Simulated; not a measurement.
# Run report: GeH2Cl2O, geometry relaxation (part 1 of 2)

System: GeH2Cl2O.
Method: RKS BLYP/def2-SVPD.

The input holds or restrains some coordinates. It belongs to a series of runs on one base structure; here: pulled along the bonds that form and break, towards end B. Figures and captions count atoms from 1; the log counts them from 0 in places.

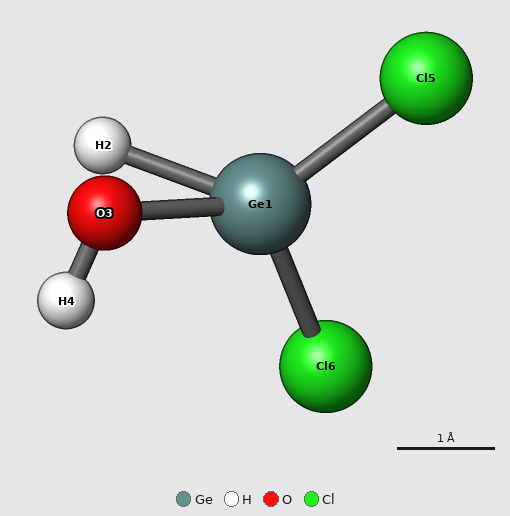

**Figure 1.** The structure as given in the input (ball-and-stick view, seen at a tilt; atoms are numbered from 1 in the order of the input). Sticks mark near contacts. Bond lengths as drawn: Cl–Ge 2.22 Å, Ge–H 1.75 Å, Ge–O 1.97 Å and H–O 1.01 Å.

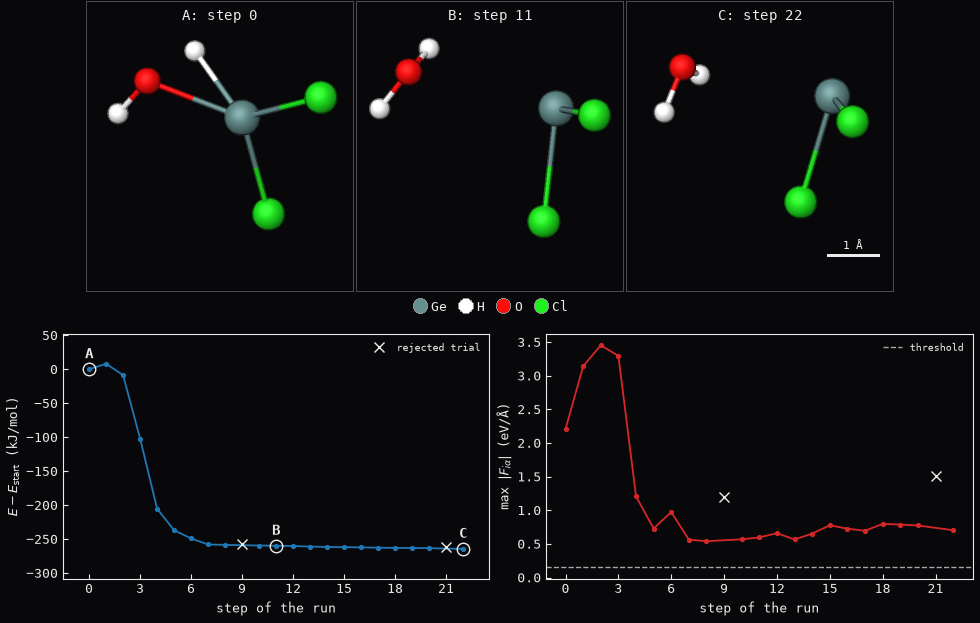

**Figure 2.** Frames of the restrained relaxation (ball-and-stick view, seen at a tilt) above the curves, on which the letters mark them (the first geometry is step 0 here and step 1 in the log).

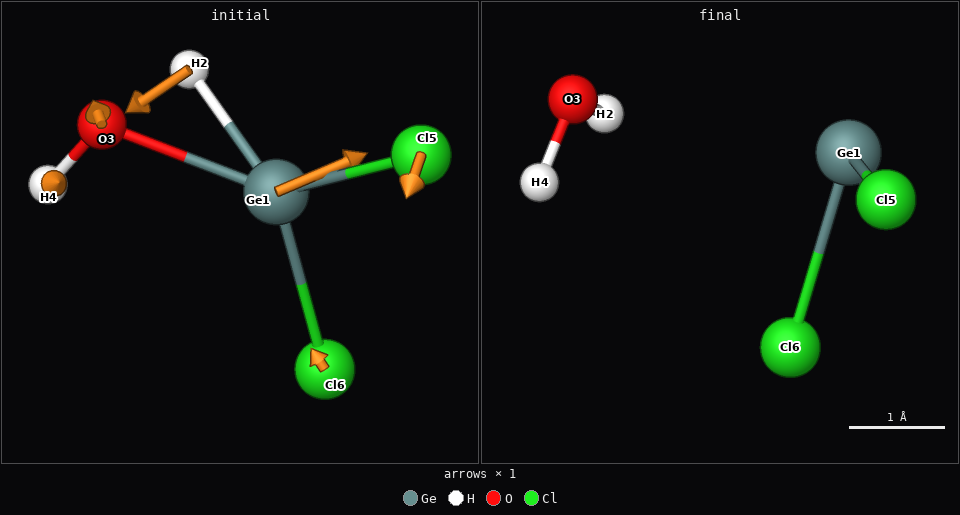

**Figure 3.** Before (left) and after (right) the restrained relaxation, at one scale (ball-and-stick view, seen at a tilt). The orange arrows give the displacements, at true length. Over 22 geometry steps the energy falls by 264.5 kJ/mol. Largest force component: 2.2 eV/Å at the start, 0.7 eV/Å at the end. The line search rejected the trial steps at points 9, 21 (counted from 0) and went back. Ge1 moves most after the best rigid fit: 1.08 Å. By element the largest moves are Ge 1.08 Å, H 0.91 Å, Cl 0.63 Å, O 0.43 Å. Among the contacts that change: Ge1–H2 1.750 → 2.761 Å, Ge1–O3 1.970 → 2.957 Å, H2–O3 1.380 → 0.990 Å, Ge1–Cl6 2.218 → 2.293 Å. New bonds form: H2–O3 (1.38 → 0.99 Å). Bonds break: Ge1–H2 (1.75 → 2.76 Å), Ge1–O3 (1.97 → 2.96 Å). Among the angles that change: Cl5–Ge1–Cl6 109.5° → 101.2°. (Atoms are counted from 1 in the order of the input.)

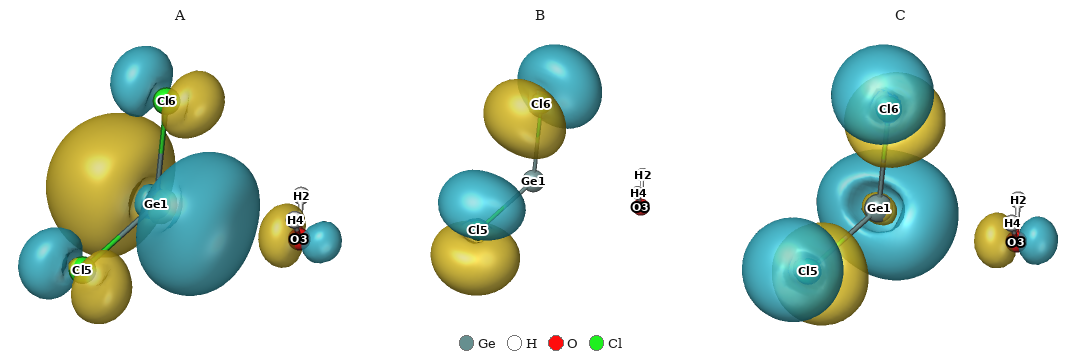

**Figure 4.** Three frontier orbitals at ±0.1 Å⁻³ᐟ² (yellow and cyan are the two phases). B is the HOMO−1 (−7.35 eV). C is the HOMO (−7.01 eV). It lies mainly on Ge1 (35 %), Cl5 (30 %) and Cl6 (30 %). A is the LUMO (−3.63 eV). By Hirshfeld shares it lies mainly on Ge1 (75 %), Cl5 (10 %) and Cl6 (10 %). The HOMO–LUMO gap is 3.38 eV between the orbital energies.

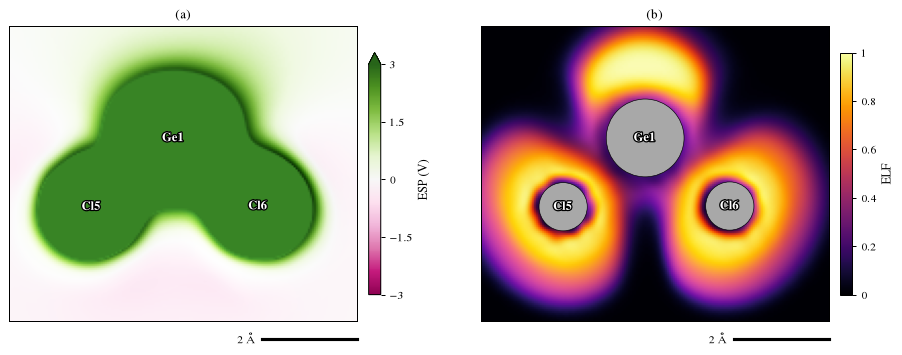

**Figure 5.** (a) molecular electrostatic potential; (b) electron localisation function on the plane of atoms Cl5, Ge1 and Cl6. Grey discs, where drawn, cover atomic cores. Atoms in the plane: Ge and Cl. Ge–Cl (2.26 Å): the ELF peaks at about 0.85 in the valence shell of Cl, 0.8 Å from its nucleus, and is about 0.55 at the midpoint.

These pictures come from the run below.

### The input
```yaml
crystal:
  periodic: [false, false, false]
  atoms:
    - { symbol: Ge, position_ang: [0.0, 0.0, 0.0] }
    - { symbol: H, position_ang: [0.9237, 0.0, 1.4863] }
    - { symbol: O, position_ang: [1.9022, 0.0, 0.5126] }
    - { symbol: H, position_ang: [2.2186, -0.9521, 0.3959] }
    - { symbol: Cl, position_ang: [-1.0456, 1.8115, -0.7393] }
    - { symbol: Cl, position_ang: [-1.0456, -1.8115, -0.7393] }
basis:
  gaussian: { orbitals: def2-SVPD }
hamiltonian:
  xc: blyp
relax:
  f_tol: 0.15
  max_steps: 25
  restrain:
    - { distance: [1, 2], at: 1.01, k: 30.0 }
    - { distance: [0, 1], at: 2.75, k: 30.0 }
    - { distance: [0, 2], at: 2.97, k: 30.0 }
output:
  orbitals: {}
```

Command:
```bash
dft run input.yaml --threads 4 --pin off --max-ram 5120MiB --backend cpu --events-out ev --progress --plain --runs-dir out
```

### The program's output
```
The last accepted step is kept in [file] (removed where the run ends without a failure and the disk answers)
Engine: dft, x86_64-unknown-linux-gnu
Functional definition: BLYP
  parameter beta = 0.0042
  parameter a = 0.04918
  parameter b = 0.132
  parameter c = 0.2533
  parameter d = 0.349
  exchange = b88_x(beta = beta)
  correlation = lyp_c(a = a, b = b, c = c, d = d)
1274 factors; their error is unknown
mean field evaluation 1: about -83619.8612 eV, gradient 6.8e1 eV
mean field evaluation 2: about -83516.2428 eV, gradient 1.9e2 eV
mean field evaluation 4: about -83625.5672 eV, gradient 2.9e1 eV
mean field evaluation 8: about -83628.3886 eV, gradient 3.5e-1 eV
mean field evaluation 16: about -83628.3479 eV, gradient 2.5e-3 eV
mean field -83628.34788861 eV, -3073.2850995764 hartree, gradient 8.2e-6 eV, S^2 0.000000; 0 other end points of the search recorded, 0 dependent functions left out
the calculation of the forces begins
reference -83628.34822969 eV, -3073.2851121108 hartree; 38, 38 occupied and 93, 93 virtual orbitals, 1274 factors
relax step   1: F+E_penalty+E_count = -83628.34788861 eV  Δ(F+E_penalty+E_count) = +0.000e0 eV  max|allowed force component| = 2.208e0 eV/Å  E_restraint = 32.05807425 eV  max|allowed force component, restraints' pulls added| = 4.666e1 eV/Å  Δτ_max = 0.0000 Å  (33 SCF iters, accepted)
  distance H 1 - O 2 = 1.3804 Å
  distance Ge 0 - H 1 = 1.7499 Å
  distance Ge 0 - O 2 = 1.9701 Å
these checks for a lower state are left out or cut short: starts, cluster_reference, orbital_swaps, neighbouring_geometries, increment
1274 factors; their error is unknown
mean field -83628.26313189 eV, -3073.2819848243 hartree, gradient 9.5e-6 eV, S^2 0.000000; 0 other end points of the search recorded, 0 dependent functions left out
[... from here on the field's lines of each further geometry are left out, up to the last ...]
relax step   2: F+E_penalty+E_count = -83628.26313189 eV  Δ(F+E_penalty+E_count) = +8.476e-2 eV  max|allowed force component| = 3.141e0 eV/Å  E_restraint = 17.41154321 eV  max|allowed force component, restraints' pulls added| = 3.295e1 eV/Å  Δτ_max = 0.1947 Å  (40 SCF iters, accepted)
relax step   3: F+E_penalty+E_count = -83628.43821019 eV  Δ(F+E_penalty+E_count) = -1.751e-1 eV  max|allowed force component| = 3.454e0 eV/Å  E_restraint = 6.60730432 eV  max|allowed force component, restraints' pulls added| = 1.881e1 eV/Å  Δτ_max = 0.1949 Å  (38 SCF iters, accepted)
relax step   4: F+E_penalty+E_count = -83629.40499750 eV  Δ(F+E_penalty+E_count) = -9.668e-1 eV  max|allowed force component| = 3.295e0 eV/Å  E_restraint = 0.74148882 eV  max|allowed force component, restraints' pulls added| = 5.073e0 eV/Å  Δτ_max = 0.1949 Å  (36 SCF iters, accepted)
relax step   5: F+E_penalty+E_count = -83630.47540064 eV  Δ(F+E_penalty+E_count) = -1.070e0 eV  max|allowed force component| = 1.208e0 eV/Å  E_restraint = 0.02391922 eV  max|allowed force component, restraints' pulls added| = 1.374e0 eV/Å  Δτ_max = 0.1948 Å  (37 SCF iters, accepted)
relax step   6: F+E_penalty+E_count = -83630.80382006 eV  Δ(F+E_penalty+E_count) = -3.284e-1 eV  max|allowed force component| = 7.289e-1 eV/Å  E_restraint = 0.00503982 eV  max|allowed force component, restraints' pulls added| = 5.595e-1 eV/Å  Δτ_max = 0.1945 Å  (37 SCF iters, accepted)
relax step   7: F+E_penalty+E_count = -83630.92908592 eV  Δ(F+E_penalty+E_count) = -1.253e-1 eV  max|allowed force component| = 9.733e-1 eV/Å  E_restraint = 0.03798398 eV  max|allowed force component, restraints' pulls added| = 1.338e0 eV/Å  Δτ_max = 0.1951 Å  (37 SCF iters, accepted)
relax step   8: F+E_penalty+E_count = -83631.02083438 eV  Δ(F+E_penalty+E_count) = -9.175e-2 eV  max|allowed force component| = 5.631e-1 eV/Å  E_restraint = 0.00660556 eV  max|allowed force component, restraints' pulls added| = 1.855e-1 eV/Å  Δτ_max = 0.1996 Å  (37 SCF iters, accepted)
relax step   9: F+E_penalty+E_count = -83631.02675072 eV  Δ(F+E_penalty+E_count) = -5.916e-3 eV  max|allowed force component| = 5.407e-1 eV/Å  E_restraint = 0.00772871 eV  max|allowed force component, restraints' pulls added| = 1.501e-1 eV/Å  Δτ_max = 0.0419 Å  (31 SCF iters, accepted)
relax step  10: F+E_penalty+E_count = -83631.01894380 eV  Δ(F+E_penalty+E_count) = +7.807e-3 eV  max|allowed force component| = 1.191e0 eV/Å  E_restraint = 0.00747662 eV  max|allowed force component, restraints' pulls added| = 1.122e0 eV/Å  Δτ_max = 0.1953 Å  (38 SCF iters, rejected (line search))
relax step  11: F+E_penalty+E_count = -83631.03668790 eV  Δ(F+E_penalty+E_count) = -9.937e-3 eV  max|allowed force component| = 5.686e-1 eV/Å  E_restraint = 0.00825505 eV  max|allowed force component, restraints' pulls added| = 7.498e-2 eV/Å  Δτ_max = 0.0974 Å  (29 SCF iters, accepted)
relax step  12: F+E_penalty+E_count = -83631.04163344 eV  Δ(F+E_penalty+E_count) = -4.946e-3 eV  max|allowed force component| = 5.962e-1 eV/Å  E_restraint = 0.00777811 eV  max|allowed force component, restraints' pulls added| = 2.395e-1 eV/Å  Δτ_max = 0.0984 Å  (31 SCF iters, accepted)
relax step  13: F+E_penalty+E_count = -83631.04433896 eV  Δ(F+E_penalty+E_count) = -2.706e-3 eV  max|allowed force component| = 6.600e-1 eV/Å  E_restraint = 0.00863113 eV  max|allowed force component, restraints' pulls added| = 5.472e-1 eV/Å  Δτ_max = 0.1335 Å  (30 SCF iters, accepted)
relax step  14: F+E_penalty+E_count = -83631.05259999 eV  Δ(F+E_penalty+E_count) = -8.261e-3 eV  max|allowed force component| = 5.662e-1 eV/Å  E_restraint = 0.00920776 eV  max|allowed force component, restraints' pulls added| = 2.490e-1 eV/Å  Δτ_max = 0.0502 Å  (31 SCF iters, accepted)
relax step  15: F+E_penalty+E_count = -83631.05910946 eV  Δ(F+E_penalty+E_count) = -6.509e-3 eV  max|allowed force component| = 6.530e-1 eV/Å  E_restraint = 0.00936247 eV  max|allowed force component, restraints' pulls added| = 3.447e-1 eV/Å  Δτ_max = 0.1359 Å  (31 SCF iters, accepted)
relax step  16: F+E_penalty+E_count = -83631.06169460 eV  Δ(F+E_penalty+E_count) = -2.585e-3 eV  max|allowed force component| = 7.769e-1 eV/Å  E_restraint = 0.01045217 eV  max|allowed force component, restraints' pulls added| = 5.025e-1 eV/Å  Δτ_max = 0.1473 Å  (31 SCF iters, accepted)
relax step  17: F+E_penalty+E_count = -83631.06488354 eV  Δ(F+E_penalty+E_count) = -3.189e-3 eV  max|allowed force component| = 7.265e-1 eV/Å  E_restraint = 0.00984864 eV  max|allowed force component, restraints' pulls added| = 2.923e-1 eV/Å  Δτ_max = 0.0878 Å  (31 SCF iters, accepted)
relax step  18: F+E_penalty+E_count = -83631.06992904 eV  Δ(F+E_penalty+E_count) = -5.046e-3 eV  max|allowed force component| = 6.951e-1 eV/Å  E_restraint = 0.01048885 eV  max|allowed force component, restraints' pulls added| = 1.719e-1 eV/Å  Δτ_max = 0.0417 Å  (31 SCF iters, accepted)
relax step  19: F+E_penalty+E_count = -83631.07322685 eV  Δ(F+E_penalty+E_count) = -3.298e-3 eV  max|allowed force component| = 7.982e-1 eV/Å  E_restraint = 0.00621137 eV  max|allowed force component, restraints' pulls added| = 4.441e-1 eV/Å  Δτ_max = 0.2000 Å  (36 SCF iters, accepted)
relax step  20: F+E_penalty+E_count = -83631.07475074 eV  Δ(F+E_penalty+E_count) = -1.524e-3 eV  max|allowed force component| = 7.878e-1 eV/Å  E_restraint = 0.00652667 eV  max|allowed force component, restraints' pulls added| = 3.840e-1 eV/Å  Δτ_max = 0.0094 Å  (34 SCF iters, accepted)
relax step  21: F+E_penalty+E_count = -83631.07693982 eV  Δ(F+E_penalty+E_count) = -2.189e-3 eV  max|allowed force component| = 7.742e-1 eV/Å  E_restraint = 0.00700639 eV  max|allowed force component, restraints' pulls added| = 2.987e-1 eV/Å  Δτ_max = 0.0221 Å  (32 SCF iters, accepted)
relax step  22: F+E_penalty+E_count = -83631.05993489 eV  Δ(F+E_penalty+E_count) = +1.700e-2 eV  max|allowed force component| = 1.516e0 eV/Å  E_restraint = 0.01498075 eV  max|allowed force component, restraints' pulls added| = 1.731e0 eV/Å  Δτ_max = 0.1954 Å  (37 SCF iters, rejected (line search))
the calculation of the forces begins
reference -83631.08943467 eV, -3073.3858495356 hartree; 38, 38 occupied and 93, 93 virtual orbitals, 1274 factors
```

Run time: the BLYP/def2-SVPD relaxation behind this (6 atoms in its input) took 13 s of wall time on 4 threads of AMD EPYC 9R45 (Zen 5), with a peak memory of 0.22 GiB. The host was shared, and the program was a development build.
